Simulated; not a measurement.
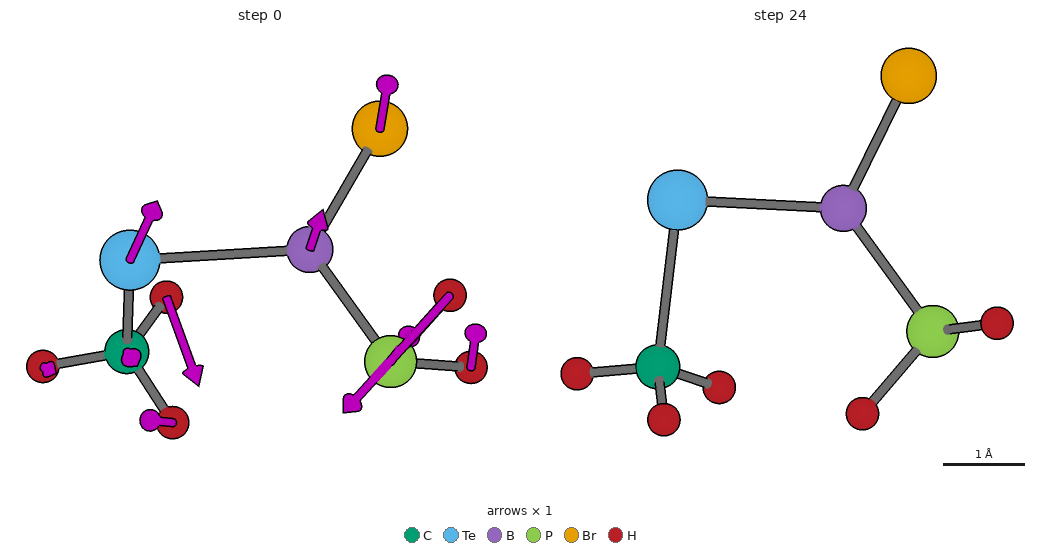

The structure of CH5BBrPTe before (left) and after (right) a relaxation, at one scale. The purple arrows give the displacements, at their true length.

The picture is a ball-and-stick view, seen at a tilt.

The run was meant to prepare an end point of a later path (inversion) calculation, from a guessed geometry; whether the relaxed structure still is that end point isn't judged here.

Computed with an electronic-structure code, RKS r2SCAN-D4/def2-SVP.

The input:
```yaml
crystal:
  periodic: [false, false, false]
  atoms:
    - { symbol: C, position_ang: [-0.1681, 0.2228, 1.8066] }
    - { symbol: Te, position_ang: [1.2734, 1.022, 0.4571] }
    - { symbol: B, position_ang: [-0.0489, 0.5603, -1.2896] }
    - { symbol: P, position_ang: [0.1551, -1.1633, -2.1207] }
    - { symbol: Br, position_ang: [-1.3539, 1.8935, -1.9252] }
    - { symbol: H, position_ang: [-1.1565, 0.8592, 1.6654] }
    - { symbol: H, position_ang: [0.1659, 0.3734, 2.8443] }
    - { symbol: H, position_ang: [-0.3667, -0.7861, 1.5679] }
    - { symbol: H, position_ang: [-1.3187, -1.33407, -2.28429] }
    - { symbol: H, position_ang: [0.40554, -0.70304, -3.39664] }
basis:
  gaussian: { orbitals: def2-SVP }
hamiltonian:
  xc: r2scan
  dispersion: d4
relax:
  f_tol: 0.015
  max_steps: 40
```

Command:
```bash
dft run input.yaml --threads 2 --pin off --max-ram 3072MiB --backend cpu --events-out ev --progress --plain --runs-dir out
```

### What changed between the two?

H10 moves most after the best rigid fit: 2.62 Å. Largest moves by element: H 2.62 Å, Br 1.48 Å, P 1.44 Å, Te 1.21 Å, B 0.58 Å, C 0.39 Å. Some distances before and after: Te2–B3 2.239 → 2.139 Å, C1–H6 1.184 → 1.098 Å, P4–H9 1.493 → 1.424 Å, P4–H10 1.379 → 1.425 Å. Among the angles between lasting bonds that change: C1–Te2–B3 91.0° → 98.0°, Te2–B3–P4 117.3° → 124.1°, B3–P4–H9 92.6° → 98.8°. Among other motions, groups turn about Te2–B3 by about 90°, B3–P4 by about 80°. The energy falls by 29.3 kcal/mol in 24 geometry steps. The largest force component goes from 2.7 to 0.012 eV/Å. The forces were under the threshold at step 22 (counted from 0), but the run went on from there. Cost: 2.9 min on 2 threads of Arm Neoverse V1, on a shared host, peak memory 0.22 GiB.
